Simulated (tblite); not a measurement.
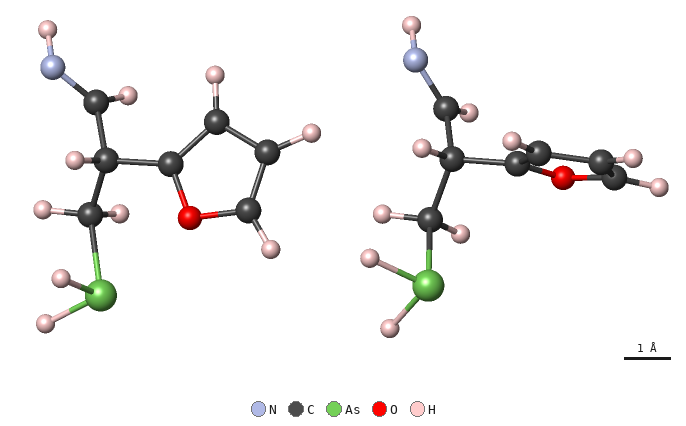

Two geometries of C7H10AsNO, drawn at one scale. One is the start of a relaxation, the other its converged end. The picture is a ball-and-stick view, seen at a tilt.

Computed with GFN2-xTB geometry optimisation, gas phase (tblite). 

Question: Which geometry has the lower energy?

Answer: The left one is the relaxed one. After 233 geometry steps the energy has fallen by 11.1 kcal/mol. The atom that moves furthest after the best rigid fit is an H atom (2.86 Å). By element the largest moves are H 2.86 Å, O 1.82 Å, C 1.44 Å, As 0.77 Å, N 0.59 Å. Near-neighbour distances that change, for instance: As–O 3.926 → 2.766 Å, As–H 1.569 → 1.499 Å, C–O 1.308 → 1.349 Å, C–C 1.378 → 1.419 Å. Bond angles that change, for instance: O–C–H 124.6° → 117.1°, C–C–O 124.7° → 117.7°, C–C–C 125.6° → 132.4°. Among other motions, torsion angles change about C–C by about 105°, As–C by about 25°.

The GFN2-xTB geometry optimisation behind this (20 atoms in its input) took 3.8 s of wall time on one thread of Arm Neoverse N1, with a peak memory of 0.18 GiB. The host was shared with other jobs, which can slow a run.
